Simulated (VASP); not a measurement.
# 1T-PtTe2 monolayer and its bilayer, part 2 of 9

Aim: relax 1T-PtTe2 monolayer, place its levels against the vacuum, then find how two sheets stack and bind.

VASP 6.6.1, plane waves and PAW; the level of theory is named at each step.

So far: Set-up; Relaxing the monolayer.

### Step 2. Relaxing the monolayer (continued)

Level of this step: r2SCAN with rVV10; plane waves and PAW (Pt, Te) (VASP).

From OUTCAR (step 2):

```text
ion  position               nearest neighbor table
   1  0.000  0.000  0.500-   2 2.66   3 2.66   2 2.66   3 2.66   3 2.66   2 2.66
   2  0.333  0.667  0.441-   1 2.66   1 2.66   1 2.66   3 3.49   3 3.49   3 3.49
   3  0.667  0.333  0.559-   1 2.66   1 2.66   1 2.66   2 3.49   2 3.49   2 3.49

  LATTYP: Found a hexagonal cell.
 ALAT       =     4.0200000000
 C/A-ratio  =     5.4726368159

 Subroutine GETGRP returns: Found 12 space group operations
 (whereof 12 operations were pure point group operations)

The static configuration has the point symmetry D_3d.

 Found     12 irreducible k-points:

   k-points           NKPTS =     12   k-points in BZ     NKDIM =     12   number of bands    NBANDS=     17

   dimension x,y,z NGX =    18 NGY =   18 NGZ =  108
   dimension x,y,z NGXF=    36 NGYF=   36 NGZF=  216

   ENCUT  =  350.0 eV  25.72 Ry    5.07 a.u.   6.13  6.13 33.56*2*pi/ulx,y,z

   NELECT =      22.0000    total number of electrons

 k-points in reciprocal lattice and weights: Automatic mesh
   0.00000000  0.00000000  0.00000000       0.012
   0.11111111  0.00000000  0.00000000       0.074
   0.22222222  0.00000000  0.00000000       0.074
   0.33333333  0.00000000  0.00000000       0.074
   0.44444444  0.00000000  0.00000000       0.074
   0.11111111  0.11111111  0.00000000       0.074
   0.22222222  0.11111111  0.00000000       0.148
   0.33333333  0.11111111  0.00000000       0.148
   0.44444444  0.11111111  0.00000000       0.074
   0.22222222  0.22222222  0.00000000       0.074
   0.33333333  0.22222222  0.00000000       0.148
   0.33333333  0.33333333  0.00000000       0.025

 dipolmoment           0.000000      0.000000     -0.000000 electrons x Angstroem

 average (electrostatic) potential at core
       1 -81.6204       2-101.2013       3-101.2013

 E-fermi :  -1.5209

 k-point     1 :       0.0000    0.0000    0.0000
  band No.  band energies     occupation
    ...
      7      -5.3636      2.00000
      8      -3.8598      2.00000
      9      -2.5274      2.00000
     10      -1.7049      2.00000
     11      -1.7049      2.00000
     12       0.8286      0.00000
     13       0.8286      0.00000
     14       2.6270      0.00000
     15       2.7899      0.00000
     16       3.3727      0.00000
    ...

 k-point     2 :       0.1111    0.0000    0.0000
  band No.  band energies     occupation
    ...
      7      -5.4264      2.00000
      8      -4.0882      2.00000
      9      -2.3353      2.00000
     10      -2.1519      2.00000
     11      -1.8329      2.00000
     12      -0.0254      0.00000
     13       0.6290      0.00000
     14       2.9291      0.00000
     15       3.1372      0.00000
     16       3.6539      0.00000
    ...

 k-point     3 :       0.2222    0.0000    0.0000
  band No.  band energies     occupation
    ...
      7      -5.5150      2.00000
      8      -4.5886      2.00000
      9      -2.9132      2.00000
     10      -2.3114      2.00000
     11      -2.1980      2.00000
     12      -0.8451      0.00000
     13       0.4268      0.00000
     14       2.7821      0.00000
     15       3.4871      0.00000
     16       3.6100      0.00000
    ...

  Total        0.0336493      0.0336493     -0.0556268      0.0000000     -0.0000000     -0.0000000
  in kB        0.1805887      0.1805887     -0.2985371      0.0000000     -0.0000000     -0.0000000
  external PRESSURE =       0.0208801 kB  Pullay stress =       0.0000000 kB

  energy-cutoff  :      350.00
  volume of cell :      298.54
      direct lattice vectors                 reciprocal lattice vectors
     3.958415329  0.000000000  0.000000000     0.252626346  0.145853889  0.000000000
    -1.979207665  3.428088234  0.000000000    -0.000000000  0.291707778  0.000000000
     0.000000000  0.000000000 22.000000000     0.000000000  0.000000000  0.045454545

 POSITION                                       TOTAL-FORCE (eV/Angst)
 -----------------------------------------------------------------------------------
      0.00000      0.00000     11.00000        -0.000000      0.000000      0.000000
     -0.00000      2.28539      9.59240         0.000000     -0.000000     -0.014117
      1.97921      1.14270     12.40760         0.000000      0.000000      0.014117
 -----------------------------------------------------------------------------------
    total drift:                               -0.000000     -0.000000      0.000000

  FREE ENERGIE OF THE ION-ELECTRON SYSTEM (eV)
  ---------------------------------------------------
  free  energy   TOTEN  =      -102.7867943703 eV

  energy  without entropy=     -102.7867943703  energy(sigma->0) =     -102.78679437

 reached required accuracy - stopping structural energy minimisation

 vacuum level on the upper side and lower side of the slab         3.250         3.250

 total charge
# of ion       s       p       d       tot
------------------------------------------
    1        0.675   0.682   8.027   9.385
    2        1.387   1.936   0.055   3.378
    3        1.387   1.936   0.055   3.378
--------------------------------------------------
tot          3.449   4.555   8.138  16.142

[... 3 further parts left out ...]
```

CONTCAR:

```
Te2Pt
   1.00000000000000
     3.9584153291085591    0.0000000000000000    0.0000000000000000
    -1.9792076645542795    3.4280882337249468    0.0000000000000000
     0.0000000000000000    0.0000000000000000   22.0000000000000000
  Pt              Te
     1     2
Direct
     0.0000000000000000    0.0000000000000000    0.5000000000000000
     0.3333333332999970    0.6666666667000030    0.4360182369295730
     0.6666666667000030    0.3333333332999970    0.5639817630704270
```

The gap is read on the k-mesh alone, so it is an upper bound where the band edges lie off the mesh. The PAW data sets were made with PBE, which is usual practice but a small mismatch for other functionals. The run keeps the 12 symmetry operations of its start, so it cannot find a distortion of lower symmetry.

The steps of the relaxation:

| step | energy less that of the first step (eV) | largest force (eV/Å) | pressure (GPa) | volume (Å³) |
| --- | --- | --- | --- | --- |
| 1 | 0.0000 | 0.9534 | 0.65 | 307.90 |
| 2 | -0.0378 | 0.2788 | -0.37 | 313.35 |
| 3 | -0.0379 | 0.3130 | -0.32 | 313.06 |
| 4 | -0.0766 | 0.1695 | -0.17 | 306.18 |
| 5 | -0.0918 | 0.0251 | -0.01 | 299.10 |
| 6 | -0.0919 | 0.0141 | 0.00 | 298.54 |

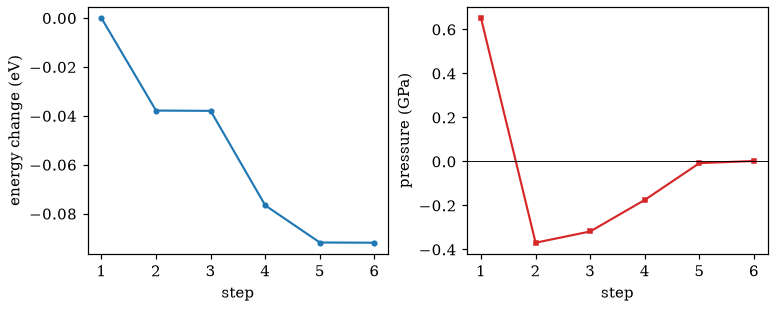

Energy and pressure along the relaxation.

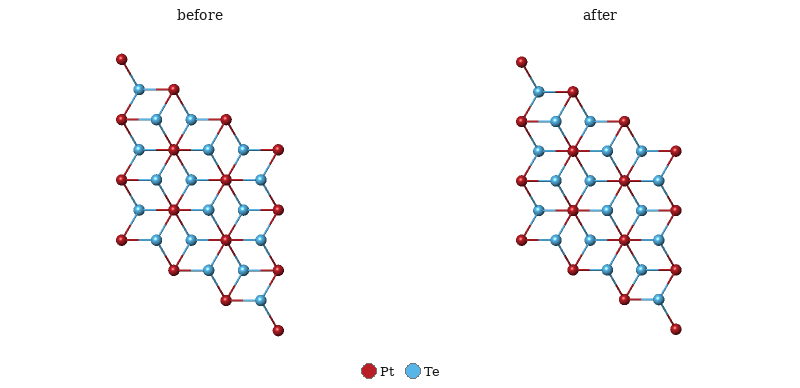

The structure before and after the relaxation, drawn at the same scale.

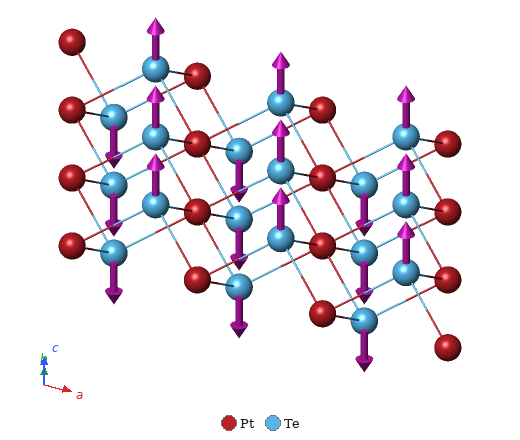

Displacements in the relaxation, exaggerated, measured against the changing cell; the longest in the cell stands for 0.11 Å. 3×3×1 cells are drawn. Some periodic images of atoms are drawn too.

| cell as run | before | after | change |
| --- | --- | --- | --- |
| a (Å) | 4.020 | 3.958 | -1.5 % |
| b (Å) | 4.020 | 3.958 | -1.5 % |

The atoms that moved most (Å, along periodic axes as changes of fractional coordinates times the final cell, across vacuum about the mean position):

| atom | dx | dy | dz | length |
| --- | --- | --- | --- | --- |
| Te2 | 0.000 | 0.000 | -0.108 | 0.108 |
| Te3 | 0.000 | 0.000 | 0.108 | 0.108 |

Final coordinates:

```
Pt Te
1.0
     3.95842    0.00000    0.00000
    -1.97921    3.42809    0.00000
     0.00000    0.00000   22.00000
Pt Te
1 2
Cartesian
  0.0000 0.0000 11.0000
  0.0000 2.2854 9.5924
  1.9792 1.1427 12.4076
```

This step gave:

```
electronic cycles              : 76
electrons                      : 22
free energy (TOTEN)            : -102.7868 eV
Fermi energy                   : -1.521 eV
metallic                       : no
dipole moment                  : 0, 0, 0 e·Å
gap on the k-mesh              : 0.7915 eV
least direct gap on the k-mesh : 1.353 eV
```

The run ended after 6 ionic steps, 0.092 eV below its first step, once forces and stress met EDIFFG = -0.015.

### Step 3. A second relaxation

The plane waves were chosen for the start cell, so the relaxation is repeated from its end.

INCAR

```
SYSTEM = Te2Pt
PREC = Normal
ENCUT = 350
EDIFF = 1E-06
NELM = 120
ISMEAR = 0
SIGMA = 0.03
LREAL = .FALSE.
ALGO = Normal
METAGGA = R2SCAN
LUSE_VDW = .TRUE.
IVDW_NL = 2
BPARAM = 11.95
CPARAM = 0.0093
LASPH = .TRUE.
NBANDS = 17
LORBIT = 11
LWAVE = .FALSE.
LCHARG = .FALSE.
KPAR = 4
IBRION = 2
NSW = 30
ISIF = 3
EDIFFG = -0.015
POTIM = 0.4
IDIPOL = 3
LDIPOL = .TRUE.
DIPOL = 0.5 0.5 0.5
LATTICE_CONSTRAINTS = .TRUE. .TRUE. .FALSE.
```

POSCAR

```
Te2Pt
1.0
    3.9584153291      0.0000000000      0.0000000000
   -1.9792076646      3.4280882337      0.0000000000
    0.0000000000      0.0000000000     22.0000000000
Pt Te
1 2
Direct
    0.0000000000      0.0000000000      0.5000000000
    0.3333333333      0.6666666667      0.4360182369
    0.6666666667      0.3333333333      0.5639817631
```

KPOINTS

```
Automatic mesh
0
Gamma
9 9 1
0 0 0
```

The projector-augmented-wave data sets are Pt and Te (PBE family, release 64).

Command:

```
mpirun -np 4 vasp_std
```

The log of the run:

```text
[banner, memory and clock lines left out]
running    4 mpi-ranks, on    1 nodes
 distrk:  each k-point on    1 cores,    4 groups
 distr:  one band on    1 cores,    1 groups

 POSCAR found type information on POSCAR PtTe
 POSCAR found :  2 types and       3 ions
 [... a notice as in an earlier step ...]

 [... a notice as in an earlier step ...]

 LDA part: xc-table for (None), standard interpolation
 POSCAR, INCAR and KPOINTS ok, starting setup
 FFT: planning ... GRIDC
 FFT: planning ... GRID_SOFT
 FFT: planning ... GRID
 WAVECAR not read
 entering main loop
       N       E                     dE             d eps       ncg     rms          rms(c)
Total rVV10 correction in eV:      0.7623274    30.9244809
Total rVV10 correction in eV:      0.7623274    30.9244809
Total rVV10 correction in eV:      0.7623274    30.9244809
Total rVV10 correction in eV:      0.7623274    30.9244809
DAV:   1     0.399875398562E+02    0.39988E+02   -0.57682E+03   408   0.682E+02
DAV:   2    -0.958201500759E+02   -0.13581E+03   -0.13000E+03   609   0.143E+02
DAV:   3    -0.107925993099E+03   -0.12106E+02   -0.11987E+02   504   0.528E+01
DAV:   4    -0.108122222502E+03   -0.19623E+00   -0.19611E+00   621   0.775E+00
DAV:   5    -0.108124068411E+03   -0.18459E-02   -0.18459E-02   621   0.721E-01    0.119E+01
Total rVV10 correction in eV:      0.7568822    30.9276203
Total rVV10 correction in eV:      0.7568822    30.9276203
Total rVV10 correction in eV:      0.7568822    30.9276203
Total rVV10 correction in eV:      0.7568822    30.9276203
DAV:   6    -0.102947970810E+03    0.51761E+01   -0.51206E+00   478   0.200E+01    0.806E+00
Total rVV10 correction in eV:      0.7581959    30.9268788
Total rVV10 correction in eV:      0.7581959    30.9268788
Total rVV10 correction in eV:      0.7581959    30.9268788
Total rVV10 correction in eV:      0.7581959    30.9268788
DAV:   7    -0.102800930229E+03    0.14704E+00   -0.12356E+00   500   0.109E+01    0.365E+00
Total rVV10 correction in eV:      0.7594606    30.9263606
Total rVV10 correction in eV:      0.7594606    30.9263606
Total rVV10 correction in eV:      0.7594606    30.9263606
Total rVV10 correction in eV:      0.7594606    30.9263606
DAV:   8    -0.102795074655E+03    0.58556E-02   -0.88378E-02   514   0.229E+00    0.121E+00
Total rVV10 correction in eV:      0.7606633    30.9258476
Total rVV10 correction in eV:      0.7606633    30.9258476
Total rVV10 correction in eV:      0.7606633    30.9258476
Total rVV10 correction in eV:      0.7606633    30.9258476
DAV:   9    -0.102781029438E+03    0.14045E-01   -0.72294E-02   494   0.243E+00    0.283E-01
Total rVV10 correction in eV:      0.7617663    30.9256961
Total rVV10 correction in eV:      0.7617663    30.9256961
Total rVV10 correction in eV:      0.7617663    30.9256961
Total rVV10 correction in eV:      0.7617663    30.9256961
DAV:  10    -0.102783252913E+03   -0.22235E-02   -0.75387E-03   493   0.523E-01    0.332E-01
Total rVV10 correction in eV:      0.7622667    30.9255374
Total rVV10 correction in eV:      0.7622667    30.9255374
Total rVV10 correction in eV:      0.7622667    30.9255374
Total rVV10 correction in eV:      0.7622667    30.9255374
DAV:  11    -0.102783595766E+03   -0.34285E-03   -0.21178E-04   549   0.914E-02    0.142E-01
Total rVV10 correction in eV:      0.7625301    30.9254012
Total rVV10 correction in eV:      0.7625301    30.9254012
Total rVV10 correction in eV:      0.7625301    30.9254012
Total rVV10 correction in eV:      0.7625301    30.9254012
DAV:  12    -0.102783601957E+03   -0.61902E-05   -0.66776E-04   450   0.231E-01    0.193E-02
Total rVV10 correction in eV:      0.7628120    30.9252755
Total rVV10 correction in eV:      0.7628120    30.9252755
Total rVV10 correction in eV:      0.7628120    30.9252755
Total rVV10 correction in eV:      0.7628120    30.9252755
DAV:  13    -0.102783707924E+03   -0.10597E-03   -0.70743E-05   466   0.514E-02    0.398E-02
Total rVV10 correction in eV:      0.7629988    30.9251226
Total rVV10 correction in eV:      0.7629988    30.9251226
Total rVV10 correction in eV:      0.7629988    30.9251226
Total rVV10 correction in eV:      0.7629988    30.9251226
DAV:  14    -0.102783829202E+03   -0.12128E-03   -0.19564E-05   458   0.263E-02    0.171E-02
Total rVV10 correction in eV:      0.7633919    30.9247985
Total rVV10 correction in eV:      0.7633919    30.9247985
Total rVV10 correction in eV:      0.7633919    30.9247985
Total rVV10 correction in eV:      0.7633919    30.9247985
DAV:  15    -0.102784079453E+03   -0.25025E-03   -0.95600E-05   475   0.492E-02    0.365E-02
Total rVV10 correction in eV:      0.7634255    30.9247128
Total rVV10 correction in eV:      0.7634255    30.9247128
Total rVV10 correction in eV:      0.7634255    30.9247128
Total rVV10 correction in eV:      0.7634255    30.9247128
DAV:  16    -0.102784144294E+03   -0.64840E-04   -0.70892E-06   531   0.191E-02    0.112E-02
Total rVV10 correction in eV:      0.7634373    30.9246215
Total rVV10 correction in eV:      0.7634373    30.9246215
Total rVV10 correction in eV:      0.7634373    30.9246215
Total rVV10 correction in eV:      0.7634373    30.9246215
DAV:  17    -0.102784209721E+03   -0.65427E-04   -0.57316E-06   430   0.111E-02    0.206E-03
Total rVV10 correction in eV:      0.7634394    30.9245576
Total rVV10 correction in eV:      0.7634394    30.9245576
Total rVV10 correction in eV:      0.7634394    30.9245576
Total rVV10 correction in eV:      0.7634394    30.9245576
DAV:  18    -0.102784243285E+03   -0.33565E-04   -0.37495E-06   465   0.103E-02    0.215E-03
Total rVV10 correction in eV:      0.7634215    30.9245054
Total rVV10 correction in eV:      0.7634215    30.9245054
Total rVV10 correction in eV:      0.7634215    30.9245054
Total rVV10 correction in eV:      0.7634215    30.9245054
DAV:  19    -0.102784258098E+03   -0.14813E-04   -0.23081E-06   431   0.785E-03    0.141E-03
Total rVV10 correction in eV:      0.7634120    30.9244915
Total rVV10 correction in eV:      0.7634120    30.9244915
Total rVV10 correction in eV:      0.7634120    30.9244915
Total rVV10 correction in eV:      0.7634120    30.9244915
DAV:  20    -0.102784261127E+03   -0.30287E-05   -0.26204E-07   442   0.399E-03    0.168E-03
Total rVV10 correction in eV:      0.7634090    30.9244837
Total rVV10 correction in eV:      0.7634090    30.9244837
Total rVV10 correction in eV:      0.7634090    30.9244837
Total rVV10 correction in eV:      0.7634090    30.9244837
DAV:  21    -0.102784261409E+03   -0.28265E-06   -0.11580E-07   384   0.299E-03
Total rVV10 correction in eV:      0.7634082    30.9244845
Total rVV10 correction in eV:      0.7634082    30.9244845
Total rVV10 correction in eV:      0.7634082    30.9244845
Total rVV10 correction in eV:      0.7634082    30.9244845
Total rVV10 correction in eV:      0.7634082    30.9244830
Total rVV10 correction in eV:      0.7634082    30.9244830
Total rVV10 correction in eV:      0.7634082    30.9244830
Total rVV10 correction in eV:      0.7634082    30.9244830
   1 F= -.10278426E+03 E0= -.10278426E+03  d E =-.102784E+03
 curvature:   0.00 expect dE= 0.000E+00 dE for cont linesearch  0.000E+00
 trial: gam= 0.00000 g(F)=  0.150E-04 g(S)=  0.262E-04 ort = 0.000E+00 (trialstep = 0.100E+01)
 search vector abs. value=  0.412E-04
 reached required accuracy - stopping structural energy minimisation
```

It took 57 s on 4 MPI ranks of AMD EPYC 9R45, shared host; peak memory 1.3 GiB.

OUTCAR, selected parts (step 3):

```text
  LATTYP: Found a hexagonal cell.
 ALAT       =     3.9584153291
 C/A-ratio  =     5.5577796090

The static configuration has the point symmetry D_3d.

 Found     12 irreducible k-points:

   ENCUT  =  350.0 eV  25.72 Ry    5.07 a.u.   6.04  6.04 33.56*2*pi/ulx,y,z

   NELECT =      22.0000    total number of electrons

 dipolmoment           0.000000      0.000000      0.000000 electrons x Angstroem

 E-fermi :  -1.5198

 k-point     1 :       0.0000    0.0000    0.0000
  band No.  band energies     occupation
    ...
      7      -5.3630      2.00000
      8      -3.8592      2.00000
      9      -2.5269      2.00000
     10      -1.7043      2.00000
     11      -1.7043      2.00000
     12       0.8292      0.00000
     13       0.8292      0.00000
     14       2.6294      0.00000
     15       2.7916      0.00000
     16       3.3752      0.00000
    ...

 k-point     2 :       0.1111    0.0000    0.0000
  band No.  band energies     occupation
    ...
      7      -5.4257      2.00000
      8      -4.0877      2.00000
      9      -2.3349      2.00000
     10      -2.1514      2.00000
     11      -1.8323      2.00000
     12      -0.0248      0.00000
     13       0.6296      0.00000
     14       2.9318      0.00000
     15       3.1401      0.00000
     16       3.6533      0.00000
    ...

  Total        0.0319246      0.0319246     -0.0546026     -0.0000000      0.0000000      0.0000000
  in kB        0.1713324      0.1713324     -0.2930407     -0.0000000      0.0000000      0.0000000
  external PRESSURE =       0.0165414 kB  Pullay stress =       0.0000000 kB

  energy-cutoff  :      350.00
  volume of cell :      298.54
      direct lattice vectors                 reciprocal lattice vectors
     3.958415329  0.000000000  0.000000000     0.252626346  0.145853889  0.000000000
    -1.979207665  3.428088234  0.000000000     0.000000000  0.291707778  0.000000000
     0.000000000  0.000000000 22.000000000     0.000000000  0.000000000  0.045454545

 POSITION                                       TOTAL-FORCE (eV/Angst)
 -----------------------------------------------------------------------------------
      0.00000      0.00000     11.00000        -0.000000      0.000000      0.000000
     -0.00000      2.28539      9.59240        -0.000000     -0.000000     -0.013936
      1.97921      1.14270     12.40760         0.000000      0.000000      0.013936
 -----------------------------------------------------------------------------------
    total drift:                                0.000000      0.000000      0.000000

  FREE ENERGIE OF THE ION-ELECTRON SYSTEM (eV)
  ---------------------------------------------------
  free  energy   TOTEN  =      -102.7842614094 eV

  energy  without entropy=     -102.7842614094  energy(sigma->0) =     -102.78426141

 vacuum level on the upper side and lower side of the slab         3.242         3.242

 total charge
# of ion       s       p       d       tot
------------------------------------------
    1        0.675   0.683   8.027   9.384
    2        1.387   1.936   0.055   3.379
    3        1.387   1.936   0.055   3.379
--------------------------------------------------
tot          3.449   4.555   8.138  16.141

[... 4 parts as in an earlier step ...]

[... 7 further parts left out ...]
```

CONTCAR:

```
Te2Pt
   1.00000000000000
     3.9584153291000002    0.0000000000000000    0.0000000000000000
    -1.9792076646000001    3.4280882337000000    0.0000000000000000
     0.0000000000000000    0.0000000000000000   22.0000000000000000
  Pt              Te
     1     2
Direct
     0.0000000000000000    0.0000000000000000    0.5000000000000000
     0.3333333332999970    0.6666666667000030    0.4360182368999972
     0.6666666667000030    0.3333333332999970    0.5639817631000028
```

Little changed from the start: no atom moved by 0.005 Å and no cell edge by 0.1 %.

This step gave:

```
electronic cycles   : 21
free energy (TOTEN) : -102.7843 eV
Fermi energy        : -1.520 eV
gap on the k-mesh   : 0.7914 eV
```

The start already met the threshold, so nothing moved.

(Continued in part 3 of 9.)

[Lines on the potential files, build, host, timing and source positions are cut from VASP's logs without a mark.]

[Logs are printed without paths, hosts, clocks, repeated set-up lines and the standing remarks that a program may print on its own settings, such as how far it seeks lower states.]

[Hosts, paths, dates, database ids (printed as entryN), source tags and the programs' standing remarks are cut or masked in the printed files.]

[Runs that stopped without an error message from VASP are left out.]

[In band tables of VASP the shares of atoms and orbitals are scaled to a sum of 1 inside the atoms' spheres.]
